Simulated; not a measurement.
H₁₀O₁₂Si₄ (SMILES [SiH](O[Si](O)(O)O)(O[Si](O)(O)O)O[Si](O)(O)O)

Input file:

```
crystal:
  periodic: [false, false, false]
  atoms:
    - { symbol: Si, position_ang: [-1.140344, 0.806056, 0.162989] }
    - { symbol: O, position_ang: [-1.945578, 2.279704, -0.234032] }
    - { symbol: Si, position_ang: [-0.883045, 3.204517, -1.232073] }
    - { symbol: O, position_ang: [-0.502736, 2.342161, -2.669281] }
    - { symbol: O, position_ang: [-1.661245, 4.674921, -1.655436] }
    - { symbol: O, position_ang: [0.565886, 3.570097, -0.384024] }
    - { symbol: O, position_ang: [-2.003348, -0.019433, 1.41204] }
    - { symbol: Si, position_ang: [-3.579391, -0.418635, 0.825822] }
    - { symbol: O, position_ang: [-4.435264, 1.001309, 0.374368] }
    - { symbol: O, position_ang: [-3.471059, -1.476748, -0.523567] }
    - { symbol: O, position_ang: [-4.444768, -1.209843, 2.07966] }
    - { symbol: O, position_ang: [-1.011207, -0.188261, -1.243503] }
    - { symbol: Si, position_ang: [0.254051, -1.327679, -0.96758] }
    - { symbol: O, position_ang: [0.31067, -2.417111, -2.292505] }
    - { symbol: O, position_ang: [1.76496, -0.514085, -0.854035] }
    - { symbol: O, position_ang: [-0.045816, -2.2209, 0.47117] }
    - { symbol: H, position_ang: [0.192073, 1.128458, 0.703515] }
    - { symbol: H, position_ang: [-1.380779, 2.130078, -3.07524] }
    - { symbol: H, position_ang: [-2.512103, 4.39605, -2.078525] }
    - { symbol: H, position_ang: [0.264603, 4.024614, 0.442615] }
    - { symbol: H, position_ang: [-4.468941, 1.546863, 1.200169] }
    - { symbol: H, position_ang: [-3.001403, -2.277019, -0.177687] }
    - { symbol: H, position_ang: [-5.329233, -1.414048, 1.683797] }
    - { symbol: H, position_ang: [0.45697, -1.840767, -3.084427] }
    - { symbol: H, position_ang: [2.01652, -0.568504, 0.102119] }
    - { symbol: H, position_ang: [0.689668, -2.882456, 0.514472] }
basis:
  gaussian: { orbitals: def2-TZVP }
hamiltonian:
  xc: pbe
relax:
  f_tol: 0.004
  max_steps: 200
output:
  orbitals: {}
```

Command:

```sh
dft run input.yaml --threads 4 --pin off --max-ram 10240MiB --backend cpu --events-out ev --progress --plain --runs-dir out
```

The fields are those of the relaxed geometry.

Theory: DFT PBE, Gaussian basis def2-TZVP.

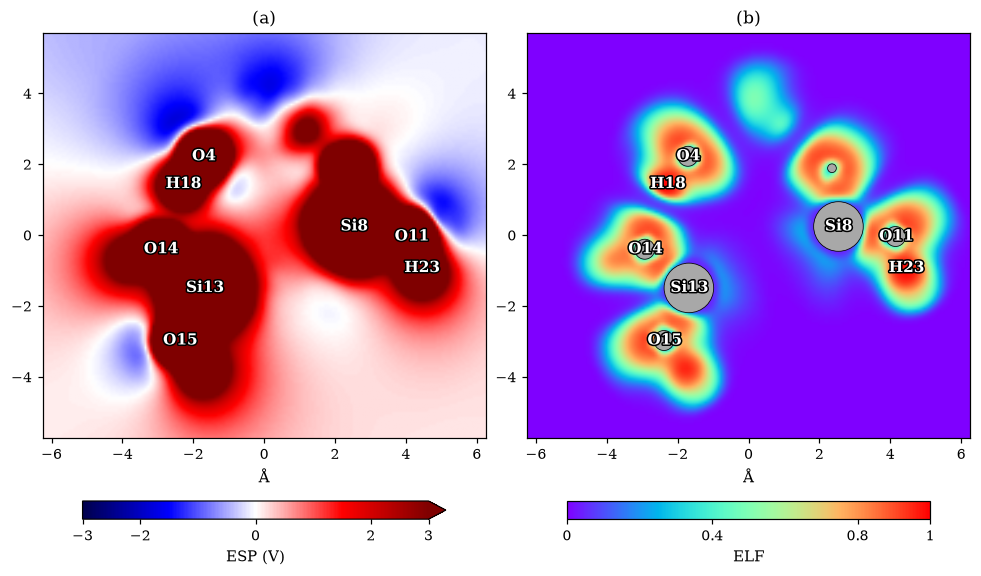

Figure 1. (a) molecular electrostatic potential; (b) electron localisation function on the plane of atoms O14, Si13 and O15. Grey discs cover the atomic cores in the ELF map.

What does the map show?

Answer. Atoms in the plane: O, Si and H.
Si–O (1.64 Å): the ELF peaks at about 0.90 between the atoms: a polar covalent bond.
O–H (0.98 Å): the ELF climbs to about 1 towards the hydrogen, as it does in any bond to H: a covalent bond by its length.

The ELF also peaks beside O15, O11, O9 and O4, away from the bonds: lone-pair regions.
In this plane, outside the dense part of the molecule, the potential is most negative (−1.8 V) near O4.

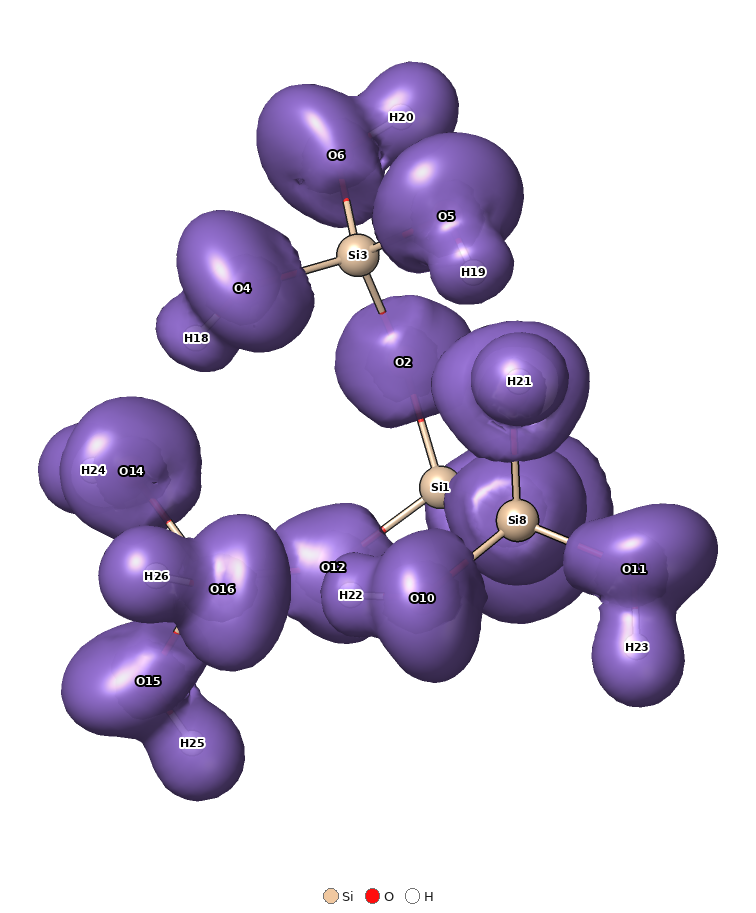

Figure 2. Isosurface of the ELF at 0.75 (purple), seen at a tilt. Core shells and regions of very low density are left out.

What do the ELF domains correspond to?

Answer. The ELF exceeds this value in one region around a hydrogen nucleus, one region on O in which the atom's valence shell and bonds are merged, two regions wrapped around O (its lone pairs, merged into a ring or cap) and nine joined regions spread over several atoms (H, O), in which their bonds and any lone pairs are merged. Along the contacts the grid gives the following. Si–O (1.62 Å): the ELF peaks at about 0.85 between the atoms (a polar covalent bond). O–H (0.97 Å): the ELF climbs to about 1 towards the hydrogen: an ordinary covalent bond to hydrogen.

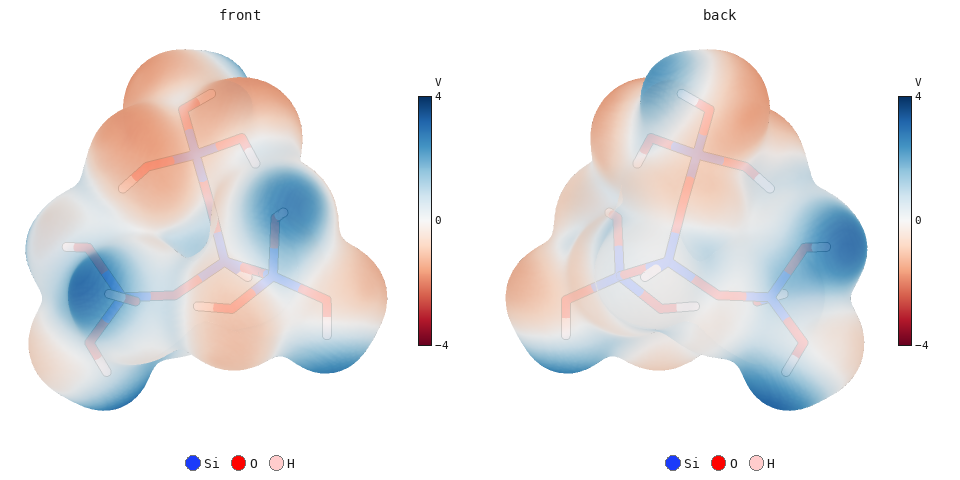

Figure 3. The molecular electrostatic potential painted on the density surface at 0.002 e/bohr³, seen from the front and from behind; red is negative and blue positive.

Which sites attract a positive test charge, and which a negative one?

Answer. A positive charge is drawn to the negative regions and a negative charge to the positive ones. The most negative region (about −1.7 V) lies over O4, O5 and O6, the most positive (about +3.1 V) over H24, H25 and H26.

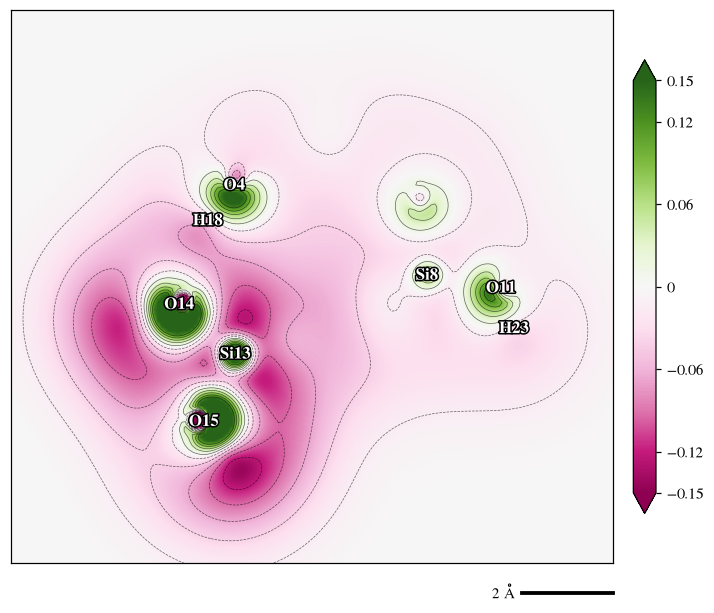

Figure 4. One frontier orbital on the plane of atoms O14, Si13 and O15 (values in Å⁻³ᐟ²; the overall sign is arbitrary).

Which orbital is it: HOMO or LUMO?

Answer. The LUMO, at −1.17 eV. It lies mainly on Si13 (about 20 %), H26 (about 10 %), H24 (about 10 %), H25 (about 10 %), O15 (about 10 %) and O14 (about 10 %).

Timing: the PBE relaxation behind this (26 atoms in its input) needed 20 min (wall time) on 4 threads of Intel Xeon Platinum 8375C (Ice Lake), with a peak memory of 2.3 GiB. The host was shared with other jobs. The program was a development build.
